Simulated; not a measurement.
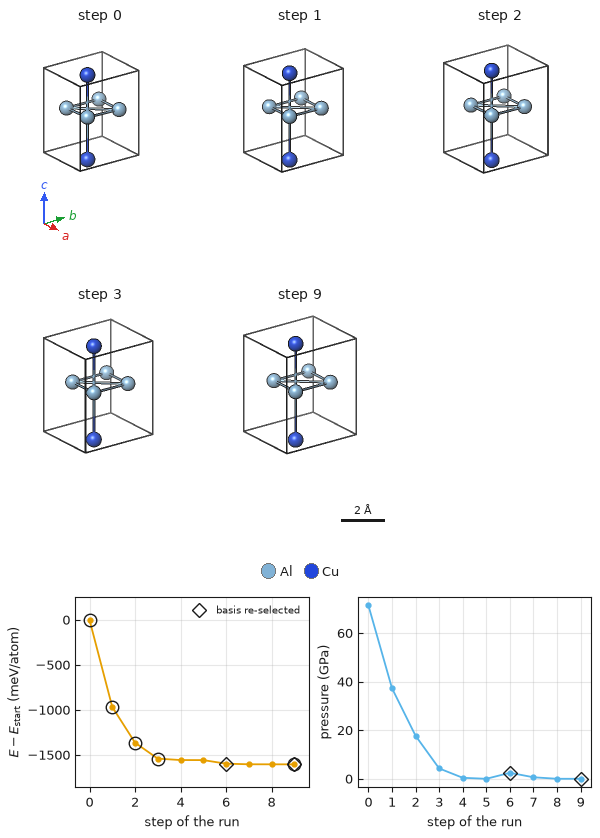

Frames of a relaxation of solid Al4Cu (a generated structure, set up in P-6m2) (coarse preliminary run), marked on the history of the run. The picture is a ball-and-stick view of the cell of the calculation, seen from a free direction.

These are results of DFT PBE, scalar-relativistic, plane waves, PAW, not measurements. Settings: plane-wave cutoff 420 eV; k-point mesh 6 × 6 × 4; occupations gaussian; smearing width 0.1 eV; no spin polarisation; cell and atoms relaxed; force threshold 0.04 eV/Å; at most 70 steps.

Q: What happens along the run?

A: The energy falls by 1604 meV per atom in 7 accepted moves (9 points after the start). The largest force component goes from 9.8 to 0.00023 eV/Å. The pressure goes from 71.41 to 0.02 GPa. The SCF was repeated twice at an unchanged geometry on a basis and grid sized afresh for the cell, which shifted the energy by 39.6 meV per atom at most. The largest moves relative to the cell, 0.16 Å, are those of Al atoms. Cu stays in place. The volume changes by +59.9 %, with a = b 4.523 → 5.364 Å (+18.6 %), c 4.077 → 4.633 Å (+13.7 %). Some distances before and after: Al–Al 2.025 → 2.682 Å, Al–Al 2.266 → 2.682 Å, Al–Cu 2.038 → 2.317 Å, Al–Al 2.498 → 2.682 Å. Among the angles between lasting bonds that change: Al–Al–Al 173.1° → 180.0°, Al–Al–Al 63.5° → 60.0°, Al–Al–Al 56.5° → 60.0°. The space group (tolerance 0.01 Å) goes from P-6m2 (No. 187) to P6/mmm (No. 191). Cost: 42 s on 1 thread of Arm Neoverse V2, with other jobs on the host, peak memory 0.36 GiB. From step 0 to 1: Al atoms move most (0.09 Å), volume +12.8 %, energy −967 meV per atom. From step 1 to 2: Al atoms move most (0.02 Å), volume +13.2 %, energy −397 meV per atom. From step 2 to 3: Al atoms move most (0.02 Å), volume +14.0 %, energy −177 meV per atom. From step 3 to 9: Al atoms move most (0.02 Å), volume +9.8 %, energy −63.6 meV per atom.

```csv
step,"E − E(0), meV/atom","largest force component, eV/Å","pressure, GPa","volume, Å³/atom",note
0,0.00,9.7709,71.41,14.445,
1,-966.99,2.5653,37.31,16.296,
2,-1363.51,1.1630,17.74,18.452,
3,-1540.92,0.3890,4.29,21.032,
4,-1556.70,0.1540,0.44,21.997,
5,-1557.32,0.0009,0.02,22.073,
6,-1596.91,0.0009,2.49,22.073,"same geometry, new basis"
7,-1603.69,0.0025,0.65,22.813,
8,-1604.16,0.0002,0.03,23.094,
9,-1604.50,0.0002,0.02,23.094,"same geometry, new basis"
```

Limits of the set-up: the k-point mesh is coarse for a cell with partly filled bands.
